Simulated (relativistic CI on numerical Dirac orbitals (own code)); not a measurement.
W⁵⁺: relativistic CI calculation

- system: W⁵⁺.
- method: Dirac-Coulomb-Breit CI, KLI orbitals optimised for each configuration, model QED (radiative potential, 1s self-energy scaled to tabulated hydrogen-like ionisation energies), valence Slater integrals scaled by 0.75, one configuration in a parametric crystal field (relativistic CI on numerical Dirac orbitals, in-house)

### Input
```
atom W  Z=74  charge=5  electrons=69
nucleus A=184  rms_radius_fm=5.3658
hamiltonian dirac-coulomb  breit=on  qed=on  c_scale=1
orbitals kli  potential=per-configuration
slater_scale 0.75
correlation none
mixing on
configurations
  [Xe] 4f14 5d
end
crystal_field D3d 10Dq=78050 Dsigma=710 Dtau=310
```

The program writes its results to a structured record and prints no log; tables and figures of this report are taken from that record.

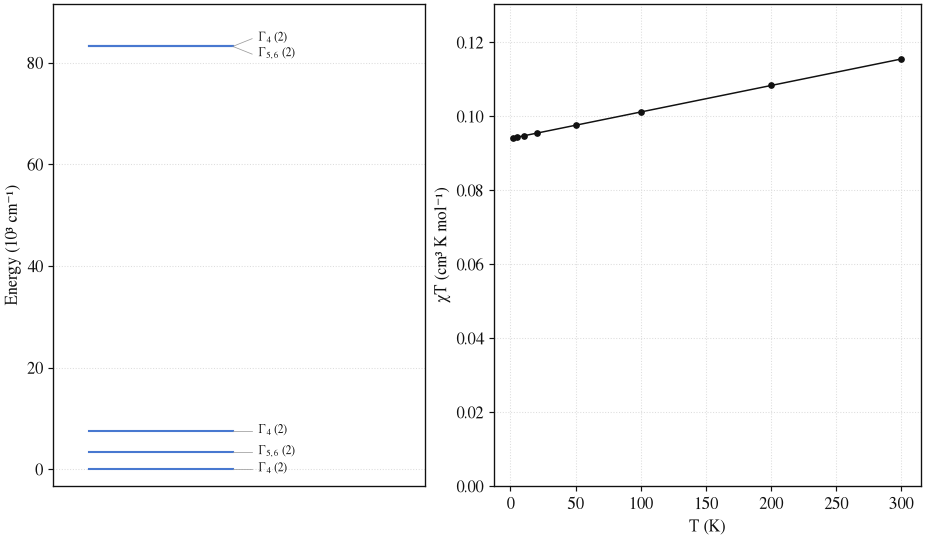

*W⁵⁺ (5d) in a field of D3d symmetry with 10Dq = 78,050, Dσ = 710, Dτ = 310 cm⁻¹. Labels give the double-group representation and, in brackets, the degeneracy; the lowest 5 of 5 levels are drawn. One open-shell configuration in a parametric field without covalency; powder susceptibility by Van Vleck's formula.*

The ground level is Γ₄, a Kramers doublet, with total spin S = 0.50 (from expectation values); its principal g values, for an effective spin of 1/2, are 0.71, 0.71 and 1.41. The next level lies at 3,370 cm⁻¹ (Γ₅,₆). The field lowers the ground state by 30,600 cm⁻¹ against the free ion. χT is 0.0941 cm³ K mol⁻¹ at 2 K, 0.0976 at 50 K and 0.115 at 300 K, an effective moment of 0.96 μB at room temperature.

### Key numbers

| quantity | value |
| --- | --- |
| outcome | converged |
| levels computed | 5 |
| hardware | 1 CPU thread, shared host |
